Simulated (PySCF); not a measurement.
**CClO+ (SMILES [O+]#CCl) at 6 levels**

Aim: a comparison of 6 runs (PBE/STO-3G, PBE0/STO-3G, SVWN5/STO-3G, MP2/STO-3G, BCCD(T)/STO-3G, FCI/STO-3G) of CClO+. The job is set up through a Python script.

The calculation is run with PySCF 2.14.0.

14 further runs of the same task are left out: 8 that didn't finish, 6 set aside as unsound or not needed.

## Step 1: The molecule

CClO+ has 3 atoms, charge +1, and is taken as a singlet. As SMILES, `[O+]#CCl`. The O1–C2 distance was set to 2.019 Å, away from the relaxed value. At this shape a bond of the SMILES string is far longer than usual.

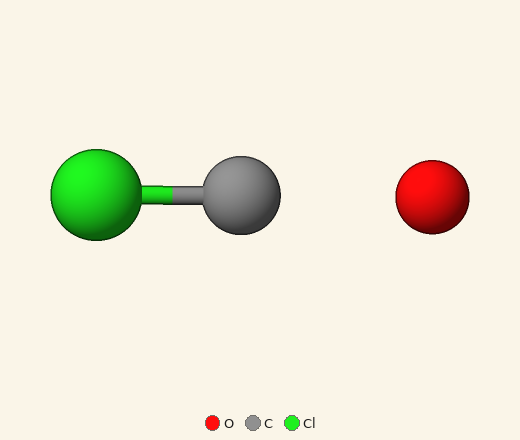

Viewed from a chosen angle; oxygen red, carbon grey, chlorine green.

## Step 2: A single-point energy at PBE/STO-3G (run 1)

Input file run.py:

```python
from pyscf import gto, dft

mol = gto.M(
    atom='O -1.159585 1.762643 -0.437729; C -0.074560 0.109500 -0.028570; Cl 0.751910 -1.137410 0.284450',
    basis='sto-3g',
    charge=1,
    max_memory=1860,
    verbose=3,
)

mf = dft.RKS(mol, xc='pbe')
mf.conv_tol = 1e-10
mf.grids.level = 5
mf.kernel()
if not mf.converged:
    mf = mf.newton().run(mf.mo_coeff, mf.mo_occ)

e_tot = mf.e_tot
print('E = %.10f Eh' % e_tot)
```

Command:

```
OMP_NUM_THREADS=1 python run.py
```

Output:

```text
converged SCF energy = -566.033822319186
E = -566.0338223192 Eh
```

It took 3.9 s on 1 thread of Arm Neoverse V1, shared host; peak memory 0.19 GiB.

## Step 3: A single-point energy at PBE0/STO-3G (run 2)

Input file input.py:

```python
from pyscf import gto, dft

molecule = gto.M(
    atom='''
O     -1.159585     1.762643    -0.437729
C     -0.074560     0.109500    -0.028570
Cl     0.751910    -1.137410     0.284450
''',
    basis='sto-3g',
    max_memory=1860,
    verbose=4,
    charge=1,
)

calc0 = dft.RKS(molecule, xc='pbe0')
calc0.conv_tol = 1e-10
calc0.grids.level = 5
calc0.kernel()
if not calc0.converged:
    calc0 = calc0.newton().run(calc0.mo_coeff, calc0.mo_occ)

e_final = calc0.e_tot
print(f'total energy: {e_final:.8f} hartree')
```

Command:

```
OMP_NUM_THREADS=1 python input.py
```

Output:

```text
PySCF version 2.14.0

[INPUT] num. atoms = 3
[INPUT] num. electrons = 30
[INPUT] charge = 1
[INPUT] spin (= nelec alpha-beta = 2S) = 0
[INPUT] symmetry False subgroup None
[INPUT] Mole.unit = angstrom
[INPUT] Symbol           X                Y                Z      unit          X                Y                Z       unit  Magmom
[INPUT]  1 O     -1.159585000000   1.762643000000  -0.437729000000 AA   -2.191298068154   3.330912525382  -0.827187926780 Bohr   0.0
[INPUT]  2 C     -0.074560000000   0.109500000000  -0.028570000000 AA   -0.140897979848   0.206925010640  -0.053989475379 Bohr   0.0
[INPUT]  3 Cl     0.751910000000  -1.137410000000   0.284450000000 AA    1.420903970322  -2.149393391342   0.537532596133 Bohr   0.0

nuclear repulsion = 68.1819595138824
number of shells = 11
number of NR pGTOs = 57
number of NR cGTOs = 19
basis = sto-3g
ecp = {}

[... 66 lines left out ...]
converged SCF energy = -566.065709480296
total energy: -566.06570948 hartree
```

Run time: 3.6 s. Hardware: 1 thread of Arm Neoverse V1, shared host; peak memory 0.19 GiB.

Run 3 isn't shown in full; the table further down has it.

## Step 4: The energy at MP2/STO-3G (run 4)

Input file run.py:

```python
from pyscf import gto, scf, mp

mol = gto.M(
    atom='''
O     -2.191298     3.330913    -0.827188
C     -0.140898     0.206925    -0.053989
Cl     1.420904    -2.149393     0.537533
''',
    spin=0,
    charge=1,
    max_memory=1860,
    unit='bohr',
    verbose=3,
    basis='sto-3g',
)

myscf = scf.RHF(mol)
myscf.conv_tol = 1e-10
myscf.kernel()
if not myscf.converged:
    myscf = myscf.newton().run(myscf.mo_coeff, myscf.mo_occ)

pt = mp.MP2(myscf, frozen=7).run()
etot = pt.e_tot
print('Final energy', etot)
```

Command:

```
OMP_NUM_THREADS=1 python run.py
```

Output:

```text
converged SCF energy = -565.165993172163
E(RMP2) = -565.269595451347  E_corr = -0.103602279183354
E(SCS-RMP2) = -565.270313637348  E_corr = -0.104320465184464
Final energy -565.2695954513465
```

Run time: 0.87 s. Hardware: 1 thread of Arm Neoverse V1, shared host; peak memory 0.12 GiB.

Run 5 isn't shown in full; the table further down has it.

## Step 5: A single-point energy at FCI/STO-3G (run 6)

Input file run.py:

```python
from pyscf import gto, scf, mcscf
from pyscf import fci

mol = gto.Mole()
mol.atom = '''
O   -1.159585   1.762643  -0.437729
C   -0.074560   0.109500  -0.028570
Cl   0.751910  -1.137410   0.284450
'''
mol.max_memory = 1860
mol.charge = 1
mol.basis = 'sto-3g'
mol.verbose = 4
mol.spin = 0
mol.build()

calc0 = scf.RHF(mol)
calc0.conv_tol = 1e-10
calc0.kernel()
if not calc0.converged:
    calc0 = calc0.newton().run(calc0.mo_coeff, calc0.mo_occ)

cas = mcscf.CASCI(calc0, calc0.mo_coeff.shape[-1] - 7, (mol.nelec[0] - 7, mol.nelec[1] - 7))  # full CI above the frozen core
cas.fcisolver = fci.direct_spin0.FCI(mol)  # even spin states alone
cas.kernel()
print('<S^2> = %.4f' % cas.fcisolver.spin_square(cas.ci, cas.ncas, cas.nelecas)[0])
e_final = cas.e_tot
print(f'total energy: {e_final:.8f} hartree')
```

Command:

```
OMP_NUM_THREADS=1 python run.py
```

Output:

```text
PySCF version 2.14.0

[INPUT] num. atoms = 3
[INPUT] num. electrons = 30
[INPUT] charge = 1
[INPUT] spin (= nelec alpha-beta = 2S) = 0
[INPUT] symmetry False subgroup None
[INPUT] Mole.unit = angstrom
[INPUT] Symbol           X                Y                Z      unit          X                Y                Z       unit  Magmom
[INPUT]  1 O     -1.159585000000   1.762643000000  -0.437729000000 AA   -2.191298068154   3.330912525382  -0.827187926780 Bohr   0.0
[INPUT]  2 C     -0.074560000000   0.109500000000  -0.028570000000 AA   -0.140897979848   0.206925010640  -0.053989475379 Bohr   0.0
[INPUT]  3 Cl     0.751910000000  -1.137410000000   0.284450000000 AA    1.420903970322  -2.149393391342   0.537532596133 Bohr   0.0

nuclear repulsion = 68.1819595138824
number of shells = 11
number of NR pGTOs = 57
number of NR cGTOs = 19
basis = sto-3g
ecp = {}

[... 61 lines left out ...]
converged SCF energy = -565.165993237096
[... 1 line left out ...]
******** <class 'pyscf.mcscf.casci.CASCI'> ********
CAS (8e+8e, 12o), ncore = 7, nvir = 0
natorb = False
canonicalization = True
sorting_mo_energy = False
******** <class 'pyscf.fci.direct_spin0.FCISolver'> ********
max. cycles = 100
conv_tol = 1e-10
davidson only = False
linear dependence = 1e-14
level shift = 0.001
max iter space = 12
nroots = 1
pspace_size = 400
spin = None
Density matrix diagonal elements [1.99065621 1.99071202 1.94647679 1.96124304 1.96124131 1.51301864
 1.62440658 1.6243759  0.41198824 0.41196042 0.43141544 0.13250541]
CASCI converged
CASCI E = -565.389001448804  E(CI) = -57.1391820551783  S^2 = 0.0000000
<S^2> = 0.0000
total energy: -565.38900145 hartree
```

Wall time 7.2 s (1 thread of Arm Neoverse V1, shared host); peak memory 0.17 GiB.

## Step 6: All runs side by side

| run | level | integration grid | frozen core orbitals | energy (Eh) | HOMO energy (eV) | LUMO energy (eV) | HOMO–LUMO gap (eV) | wall time |
| --- | --- | --- | --- | --- | --- | --- | --- | --- |
| 1 | PBE/STO-3G | 5 | – | -566.033822 | -12.58 | -11.95 | 0.63 | 3.9 s |
| 2 | PBE0/STO-3G | 5 | – | -566.065709 | -13.71 | -10.34 | 3.38 | 3.6 s |
| 3 | SVWN5/STO-3G | 5 | – | -563.920847 | -12.60 | -12.03 | 0.57 | 3.3 s |
| 4 | MP2/STO-3G | – | 7 | -565.269595 | -16.85 | -6.45 | 10.39 | 0.87 s |
| 5 | BCCD(T)/STO-3G | – | 7 | -565.373608 | – | – | – | 2.7 s |
| 6 | FCI/STO-3G | – | 7 | -565.389001 | -16.85 | -6.45 | 10.39 | 7.2 s |

## Step 7: Outcome

```
                                          quantity          value
                               run 6: total energy  -565.38900 Eh
        run 6: HOMO energy (Hartree–Fock orbitals)      -16.85 eV
        run 6: LUMO energy (Hartree–Fock orbitals)       -6.45 eV
      run 6: HOMO–LUMO gap (Hartree–Fock orbitals)       10.39 eV
run 6: correlation energy (7 core orbitals frozen)     -223.0 mEh
```

What this shows: Against full CI in this basis: MP2 +119.4 mEh; BCCD(T) +15.4 mEh. Over runs 1, 2, 3 the HOMO–LUMO gap runs from 0.57 eV (SVWN5/STO-3G) to 3.38 eV (PBE0/STO-3G). Totals of different functionals can't be ranked against each other. In runs 1, 2, 3, 4, 5, 6 the basis is minimal, so the values are rough. All runs together took 22 s, the longest 7.2 s.
